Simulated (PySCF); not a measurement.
```tsv
atom	x (Å)	y (Å)	z (Å)
C	-2.9386	-1.6002	-0.4192
C	-1.6215	-1.4437	-0.3083
C	-0.9125	-0.2055	-0.0754
C	0.4460	-0.1257	0.0288
S	1.4808	-1.5180	-0.0884
C	3.1244	-0.7636	0.0666
Si	0.9736	1.6761	0.3189
C	-0.8302	2.1652	0.2612
C	-1.5891	1.0789	0.0600
H	-3.6357	-0.7841	-0.3360
H	-3.3709	-2.5692	-0.6003
H	-0.9790	-2.3121	-0.4004
H	3.2857	-0.0679	-0.7508
H	3.8428	-1.5758	0.0122
H	3.2068	-0.2554	1.0221
H	1.6270	1.8535	1.6175
H	1.7976	2.1894	-0.7774
H	-1.2512	3.1504	0.3683
H	-2.6659	1.1169	-0.0070
```

Geometry: GFN2-xTB.

The calculation used PBE0/pcSseg-1, SCF density, gas phase, non-relativistic in PySCF 2.14.0.

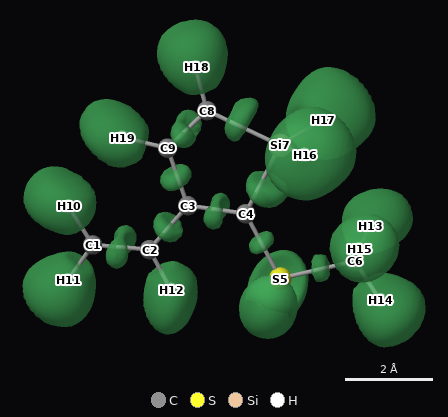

C7H10SSi (SMILES C=CC1=C(SC)[SiH2]C=C1). Isosurface of the electron localisation function at 0.85 (green), seen at a tilt. Core shells and regions of very low density are left out.

Question: Where are the electrons localised?

Answer: The ELF exceeds this value in five regions between bonded C–C atoms (shared pairs), two regions between bonded C–S atoms (shared pairs), two regions between bonded C–Si atoms (shared pairs), ten regions around hydrogen nuclei and one lobe on S, pointing away from the bonds (lone pairs, which may merge into one lobe).

Values along some short contacts:
C–C (1.33 Å): the ELF peaks at about 0.95 between the atoms (a short, multiple covalent bond). C–S (1.74 Å): the ELF peaks at about 0.90 between the atoms: localised, covalent bonding.

Cost: the PBE0/pcSseg-1 NMR shielding run behind this (19 atoms in its input) took 1.8 min of wall time on one thread of Arm Neoverse N1, with a peak memory of 0.96 GiB. The host was shared with other jobs, which can slow a run.
